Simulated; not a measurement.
**Ti$_{3}$GePt: single-point calculation**

Ti$_{3}$GePt (5 atoms in the cell), set up with DFT, PBE, plane waves, PAW.

The structure was made by a generator, so it may or may not be a known phase.

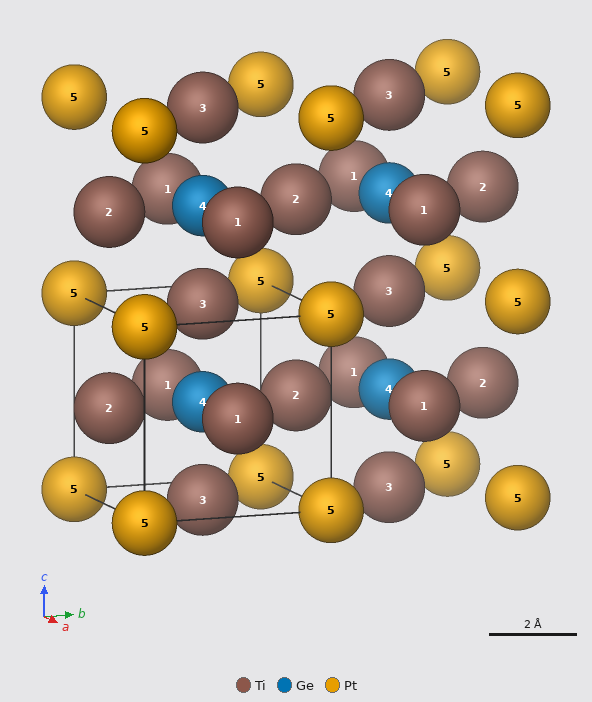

Fig. 1: The structure (spheres-only view of the cell of the calculation, repeated 1 × 2 × 2, seen slightly off an axis; atoms are numbered from 1 in the order of the input).

## Input
```yaml
crystal:
  lattice:
    - [4.6105072523, 0.0, 0.0]
    - [0.0, 4.6105072523, 0.0]
    - [0.0, 0.0, 4.6105072523]
  atoms:
    - { symbol: Ti, position: [0.0, 0.5, 0.5] }
    - { symbol: Ti, position: [0.5, 0.0, 0.5] }
    - { symbol: Ti, position: [0.5, 0.5, 0.0] }
    - { symbol: Ge, position: [0.5, 0.5, 0.5] }
    - { symbol: Pt, position: [0.0, 0.0, 0.0] }
basis:
  ecutwfc: 420
kpoints:
  mp_grid: { grid: [8, 8, 8] }
hamiltonian:
  xc: pbe
scf:
  occupations: { method: gaussian, width: 0.1 }
  max_iter: 60
output:
  forces: true
  eigenvalues: true
  stress: true
magnetization:
  spin_polarized: 2.5
```

Launch command:
```bash
dft run input.yaml --threads 1 --pin off --max-ram 2560MiB --backend cpu --events-out ev --progress --plain --runs-dir out
```

## What the program printed
```
Error: YAML parse error: error: line 26 column 19: invalid boolean (strict mode expects true/false)
  --> <input>:26:19
   |
24 |   stress: true
25 | magnetization:
26 |   spin_polarized: 2.5
   |                   ^ invalid boolean (strict mode expects true/false)
```

## Outcome

| quantity | value |
| --- | --- |
| outcome | refused by the program |
| space group (tolerance 0.01 Å) | Pm-3m (221) |
| hardware | 1 thread of Intel Xeon (Sapphire Rapids), 32 GiB of memory available, shared host |

## Diagnosis

This input holds a deliberate fault: a value of the wrong type (`magnetization.spin_polarized`). The program refused the input: “YAML parse error: error: line 26 column 19: invalid boolean (strict mode expects true/false) --> <input>:26:19 | 24 | stress: true 25 | magnetization: 26 | spin_polarized: 2.5 | ^ invalid boolean (strict mode expects true/false)”

Run time: the run behind this (5 atoms in its input) lasted 0.02 s of wall time on one thread of Intel Xeon Platinum 8488C (Sapphire Rapids). The machine was shared, so the time is rough. The program was a development build.
